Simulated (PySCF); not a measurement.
**singlet [C2H3F2]+ at HF/6-31G(d) (spherical functions, max memory mb 1860, preoptimised minimum)**

Wanted: an optimisation with harmonic vibrations of singlet [C2H3F2]+. 

The results are computed with PySCF 2.14.0.

## 1. Starting point

The species is [C2H3F2]+ (7 atoms), meant as a singlet with charge +1. As SMILES of the parent species, `[CH2]C(F)F`. All atoms were displaced at random from a relaxed shape. That shape belongs to the parent species and isn't relaxed for this state. The run starts from this shape.

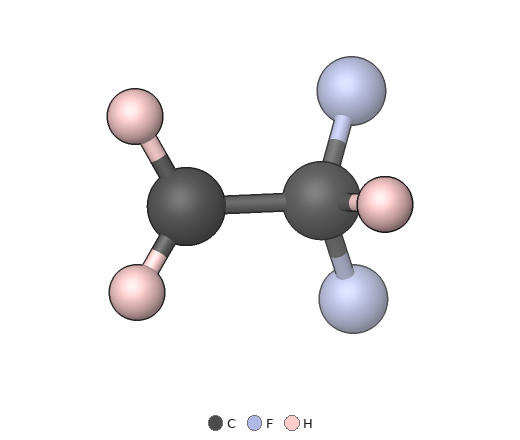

The structure, seen from a chosen angle (carbon dark grey, fluorine light blue, hydrogen pink).

## 2. An optimisation with harmonic vibrations at HF/6-31G(d) (spherical functions, max memory mb 1860, preoptimised minimum)

Contents of input.py:

```python
import numpy
from pyscf import gto, scf, symm
from pyscf.hessian import thermo
from pyscf.geomopt.geometric_solver import kernel as optimise

molecule = gto.M(
    atom='''
C   -0.462346   0.735910   0.023018
C    0.342941  -0.486844   0.006530
F    0.506963  -0.966433   1.279067
F   -0.227690  -1.451323  -0.737777
H   -1.053660   1.019290  -0.895159
H   -0.375724   1.488301   0.766224
H    1.344738  -0.350191  -0.435426
''',
    basis='6-31g*',
    spin=0,
    verbose=3,
    max_memory=1860,
    charge=1,
)

calc0 = scf.RHF(molecule)
calc0.conv_tol = 1e-10
calc0 = calc0.newton()
converged, mol_eq = optimise(calc0, maxsteps=80)
print('converged:', converged)
print(mol_eq.tostring())

calc0.reset(mol_eq)
molecule = mol_eq
calc0.kernel()
e_final = calc0.e_tot
print('E(%s) = %.9f' % ('HF', e_final))
hess = calc0.Hessian().kernel()
modes = thermo.harmonic_analysis(molecule, hess)
print('frequencies (1/cm)', numpy.round(modes['freq_wavenumber'], 1))
symm.geom.TOLERANCE = 1e-3  # for the symmetry number
th = thermo.thermo(calc0, modes['freq_au'], 298.15, 101325)
thermo.dump_thermo(molecule, th)
```

The run is started by

```console
OMP_NUM_THREADS=1 python input.py
```

Output:

```text
maxiter                   80
----------------------------------------------------------
Custom engine selected.
Bonds will be generated from interatomic distances less than 1.20 times sum of covalent radii
21 internal coordinates being used (instead of 21 Cartesians)
Internal coordinate system (atoms numbered from 1):
Distance 1-2
Distance 1-5
Distance 1-6
Distance 2-3
Distance 2-4
Distance 2-7
Angle 2-1-6
Angle 5-1-6
Angle 1-2-3
Angle 1-2-4
Angle 1-2-7
Angle 3-2-4
Angle 3-2-7
Angle 4-2-7
Out-of-Plane 1-2-5-6
Dihedral 5-1-2-3
Dihedral 5-1-2-4
Dihedral 5-1-2-7
Dihedral 6-1-2-3
Dihedral 6-1-2-4
Dihedral 6-1-2-7
Translation-X 1-7
Translation-Y 1-7
Translation-Z 1-7
Rotation-A 1-7
Rotation-B 1-7
Rotation-C 1-7
> ===== Optimization Info: ====
> Job type: Energy minimization
> Maximum number of optimization cycles: 80
> Initial / maximum trust radius (Angstrom): 0.100 / 0.300
> Convergence Criteria:
> Will converge when all 5 criteria are reached:
>  |Delta-E| < 1.00e-06
>  RMS-Grad  < 3.00e-04
>  Max-Grad  < 4.50e-04
>  RMS-Disp  < 1.20e-03
>  Max-Disp  < 1.80e-03
> === End Optimization Info ===

[... 11 lines left out ...]
WARN: Mole.unit (angstrom) is changed to Bohr
[... 1 line left out ...]
converged SCF energy = -275.954510087682
[... 11 lines left out ...]
Step    0 : Gradient = 4.705e-02/8.610e-02 (rms/max) Energy = -275.9545100877
[... 12 lines left out ...]
converged SCF energy = -275.964134750834
[... 24 lines left out ...]
converged SCF energy = -275.965361314886
[... 24 lines left out ...]
converged SCF energy = -275.965420179778
[... 24 lines left out ...]
converged SCF energy = -275.965497085368
[... 24 lines left out ...]
converged SCF energy = -275.965503383033
[... 24 lines left out ...]
converged SCF energy = -275.965507593075
[... 24 lines left out ...]
converged SCF energy = -275.965510556405
[... 24 lines left out ...]
converged SCF energy = -275.965511107948
[... 24 lines left out ...]
converged SCF energy = -275.965512079962
[... 24 lines left out ...]
converged SCF energy = -275.965512242092
[... 13 lines left out ...]
Converged! =D
[... 1 line left out ...]
converged: True
C          -0.43881734        0.74212488       -0.02106039
C           0.34805848       -0.53707453        0.01158893
F           0.49687138       -0.93407117        1.25531273
F          -0.26082710       -1.45022200       -0.71092834
H          -1.01797508        0.99923972       -0.89575899
H          -0.36587220        1.44387818        0.79671619
H           1.31378385       -0.27516509       -0.42939312
converged SCF energy = -275.965512242093
E(HF) = -275.965512242
frequencies (1/cm) [ 248.7  386.8  417.7  564.4  857.5 1015.6 1272.4 1325.5 1361.9 1523.4
 1527.1 1599.9 3164.1 3313.4 3447. ]
temperature 298.1500 [K]
pressure 101325.00 [Pa]
Rotational constants [GHz] 10.07515 10.00523 5.45865
Symmetry number 1
Zero-point energy (ZPE) 0.05018 [Eh]   131740.500 [J/mol]
                           tot       elec      trans        rot        vib
Entropy [J/mol/K]       279.680      0.000    160.816     99.928     18.935
Cv [J/mol/K]             55.625      0.000     12.472     12.472     30.681
Cp [J/mol/K]             63.939      0.000     20.786     12.472     30.681
Internal energy [J/mol]                      3718.434   3718.434 135482.877
Internal energy [Eh]   -275.91108  -275.96551
Enthalpy [J/mol]                             6197.391   3718.434 135482.877
Enthalpy [Eh]          -275.91013
Gibbs free energy [J/mol]                  -41749.809 -26075.239 129837.264
Gibbs free energy [Eh] -275.94189
```

It took 42 s on 1 thread of Intel Xeon Platinum 8488C (Sapphire Rapids), shared host; peak memory 0.15 GiB.

## 3. What came out

Level: HF/6-31G* (spherical functions, max memory mb 1860, preoptimised minimum).

| quantity | value |
| --- | --- |
| total energy | -275.96551 Eh |
| HOMO energy | -21.24 eV |
| LUMO energy | -7.56 eV |
| HOMO–LUMO gap | 13.68 eV |
| lowest harmonic wavenumber | 249 cm⁻¹ |
| highest harmonic wavenumber | 3447 cm⁻¹ |
| zero-point energy | 131.7 kJ/mol |
| ideal-gas entropy at 298.15 K (symmetry number 1 as used) | 66.8 cal/(mol K) |

What this shows: At the final geometry: Bond lengths: C1–C2 1.502 Å, C2–F3 1.314 Å, C2–F4 1.314 Å, C1–H5 1.080 Å, C1–H6 1.080 Å, C2–H7 1.093 Å. Angles: C1–C2–F3 109.7°, C1–C2–F4 109.7°, F3–C2–F4 111.3°, C1–C2–H7 104.5°, F3–C2–H7 110.7°, F4–C2–H7 110.7°, C2–C1–H5 120.1°, C2–C1–H6 120.1°, H5–C1–H6 119.7°. All 15 modes are real, so the shape is a minimum at this level.
